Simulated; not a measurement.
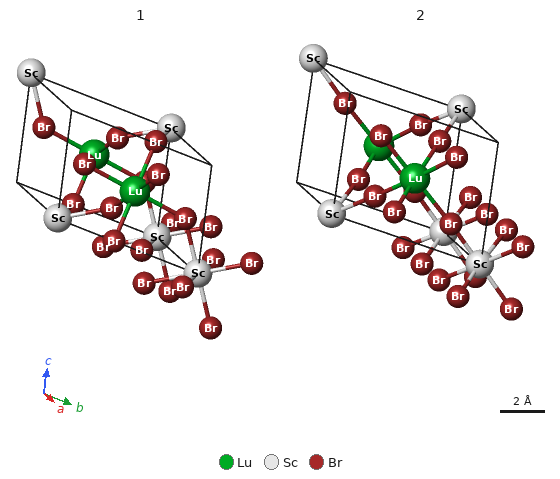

Two geometries of a crystal of LuScBr₆ (built on the MgZrF6-225 type type), drawn at one scale. One is the start of a relaxation, the other its converged end. A ball-and-stick model of the cell of the calculation, reduced to other axes, seen slightly off an axis. Lengths and directions refer to the drawn axes.

Computed with DFT, PBEsol, plane waves, PAW. (plane-wave cutoff 420 eV; k-point mesh 4 × 4 × 4; occupations fermi dirac; smearing width 0.05 eV; no spin polarisation; cell and atoms relaxed; force threshold 0.01 eV/Å; at most 120 steps)

> Which one is relaxed?

Structure 1 is the relaxed one. Case: shaken. Over 10 accepted moves (11 points after the start) the energy falls by 138 meV per atom. The largest force component goes from 2.1 to 0.0012 eV/Å. Pressure: 1.46 GPa at the start and −0.01 GPa at the end. The SCF was repeated once at an unchanged geometry on a basis and grid sized afresh for the cell, which shifted the energy by 0.6 meV per atom at most. The atom that moves furthest relative to the cell is a Br atom (1.07 Å roughly along [−1 1 1]). Largest moves by element: Br 1.07 Å, Lu 0.07 Å, Sc 0.06 Å. The drawn cell changes as follows: a 7.376 → 7.199 Å (−2.4 %), b 7.394 → 7.199 Å (−2.6 %), c 7.457 → 6.679 Å (−10.4 %), α 89.4° → 90.0°, β 61.0° → 62.4°, γ 60.7° → 55.3°; the volume changes by −20.7 %. Among the contacts that change: Br–Br 3.350 → 3.758 Å, Br–Sc 2.365 → 2.635 Å, Br–Sc 2.815 → 2.635 Å, Br–Sc 2.455 → 2.635 Å. Bond angles that change, for instance: Lu–Br–Sc 176.7° → 132.7°, Lu–Br–Sc 175.6° → 132.7°, Lu–Br–Sc 175.3° → 132.7°. The space group (tolerance 0.01 Å) goes from P1 (No. 1) to R-3 (No. 148).

Run time: the PBEsol relaxation behind this (8 atoms in its input) took 5.8 min (wall time) on 4 threads of AMD EPYC (Zen 3), with a peak memory of 0.91 GiB. Command: `dft run input.yaml --threads 4 --pin off --max-ram 4608MiB --backend cpu --events-out ev --progress --plain --runs-dir out`. The host was shared, and the program was a development build.
